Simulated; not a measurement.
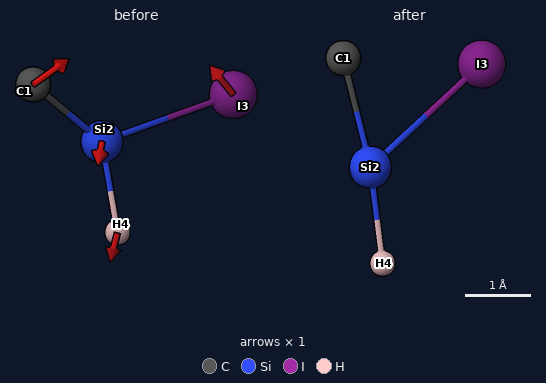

The structure of CHISi before (left) and after (right) a relaxation, at one scale. The red arrows give the displacements, at their true length.

Style: ball-and-stick. Shown at a tilt.

The calculation used an electronic-structure code, RKS PBE-D4/def2-SVP. Set-up: force threshold 0.03 eV/Å; at most 250 steps.

**What changed between the two?**

After 12 accepted moves (13 points after the start) the energy has fallen by 21.4 kcal/mol. The largest force component goes from 4.4 to 0.014 eV/Å. The line search rejected the trial step at point 8 of the run, counted from 0. C1 moves most after the best rigid fit: 0.80 Å. Largest moves by element: C 0.80 Å, I 0.65 Å, H 0.50 Å, Si 0.44 Å. Some distances before and after: C1–I3 3.664 → 2.514 Å, Si2–I3 2.404 → 2.541 Å, C1–Si2 1.648 → 1.770 Å, Si2–H4 1.420 → 1.513 Å. Among the angles between lasting bonds that change: C1–Si2–I3 128.5° → 68.7°, C1–Si2–H4 130.4° → 172.9°, I3–Si2–H4 98.6° → 118.3°. Cost: 13 s on 2 threads of Arm Neoverse V2, with other jobs on the host.
